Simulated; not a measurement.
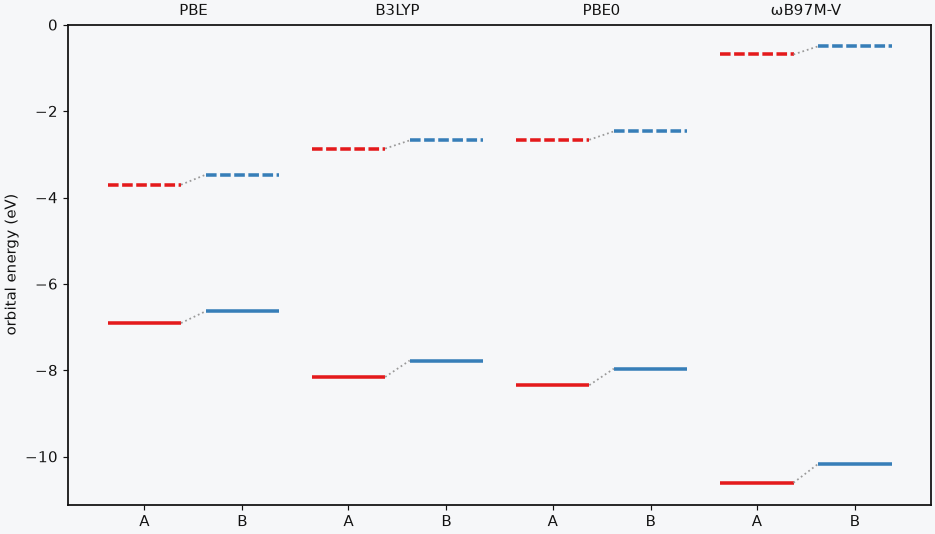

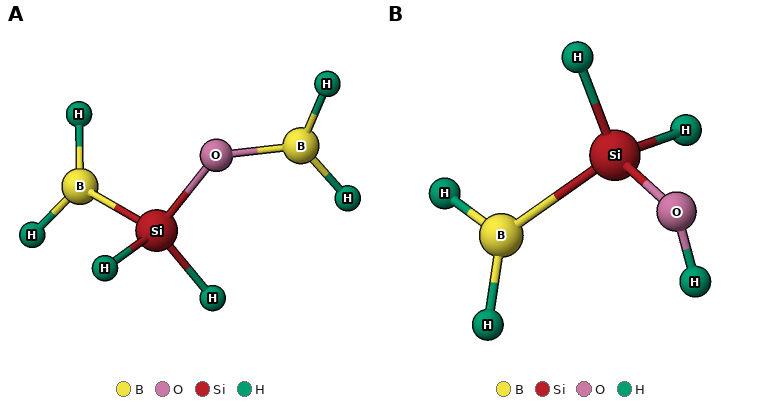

One change: A, B₂SiH₆O (SMILES BO[SiH2]B), becomes B, BSiH₅O (SMILES B[SiH2]O). BH₂ on O is replaced by H. HOMO (solid) and LUMO (dashed) computed in def2-TZVPP at PBE0-D4/def2-TZVP geometries, both minima by their frequencies, gas phase.

> What does the change do to HOMO and LUMO?

PBE: the HOMO rises by 0.27 eV, the LUMO rises by 0.23 eV, and the separation goes from 3.20 to 3.16 eV. B3LYP: the HOMO rises by 0.38 eV, the LUMO rises by 0.19 eV, and the separation goes from 5.29 to 5.10 eV. PBE0: the HOMO rises by 0.38 eV, the LUMO rises by 0.19 eV, and the separation goes from 5.68 to 5.50 eV. ωB97M-V: the HOMO rises by 0.43 eV, the LUMO rises by 0.19 eV, and the separation goes from 9.92 to 9.67 eV.

> Do the functionals agree on the effect?

They agree on the direction for both levels; the HOMO shift lies between 0.27 and 0.43 eV and the LUMO shift between 0.19 and 0.23 eV, while the separations themselves differ by up to 6.7 eV between functionals.

Known limits of this run: one conformer of each flexible molecule.
